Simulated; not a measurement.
Input file:

```
crystal:
  periodic: [false, false, false]
  atoms:
    - {symbol: C, position_ang: [-1.066866, -0.892862, 1.068839]}
    - {symbol: Br, position_ang: [2.483155, 0.851518, 1.210068]}
    - {symbol: Sn, position_ang: [0.264250, 0.565033, 0.023401]}
    - {symbol: H, position_ang: [-1.240807, -0.480481, 2.069874]}
    - {symbol: H, position_ang: [-1.990597, -0.959347, 0.481847]}
    - {symbol: H, position_ang: [-0.518367, -1.842234, 1.086751]}
basis:
  gaussian: {orbitals: def2-TZVPD}
magnetization: {spin_polarized: true, initial_magnetization: 2}
hamiltonian: {xc: {name: PBE0}}
output: {forces: true, orbitals: {seedname: orbitals}}
```

Launched as:

```sh
dft run input.yaml --threads 1 --pin off --max-ram 2610MiB --events-out events.jsonl --progress --plain --runs-dir runs
```

Geometry: PBE0-D3(BJ)/def2-SVP; core potentials replace the inner electrons of Sn.

Level of theory: isolated molecule in a Gaussian basis; Kohn-Sham density functional theory, functional PBE0.

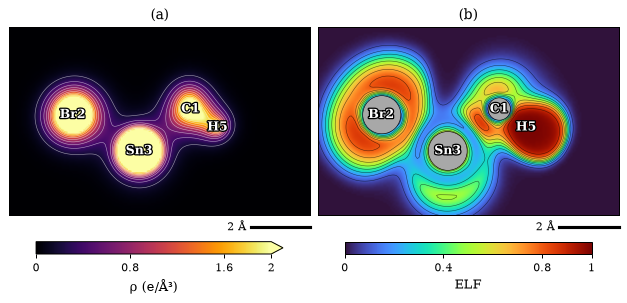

CH₃BrSn (SMILES [CH3][Sn][Br]) (triplet). (a) electron density; (b) electron localisation function on the plane of atoms C1, Sn3 and Br2. Grey discs cover the atomic cores in the ELF map.

**Read the bonding off the picture.**

The section cuts through C, Br, Sn and H sites. C–Sn (2.23 Å): the density is about 0.58 e/Å³ at the midpoint; the ELF peaks at about 0.85 in the valence shell of C, 0.8 Å from its nucleus, and drops to about 0.20 between the two atoms. Sn–Br (2.53 Å): ρ at the midpoint is about 0.49 e/Å³; the ELF peaks at about 0.75 in the valence shell of Br, 1.0 Å from its nucleus, and drops to about 0.15 between the two atoms. C–H (1.10 Å): ρ is about 2 e/Å³ halfway; the ELF climbs to about 1 towards the hydrogen, as it does in any bond to H: an ordinary covalent bond to hydrogen. The ELF also peaks beside Br2, away from the bonds: non-bonding electrons, paired or unpaired.

The run behind this (6 atoms in its input) took 20 s of wall time on one thread of Arm Neoverse V1. The host was shared, so the time is rough. The program was a development build.
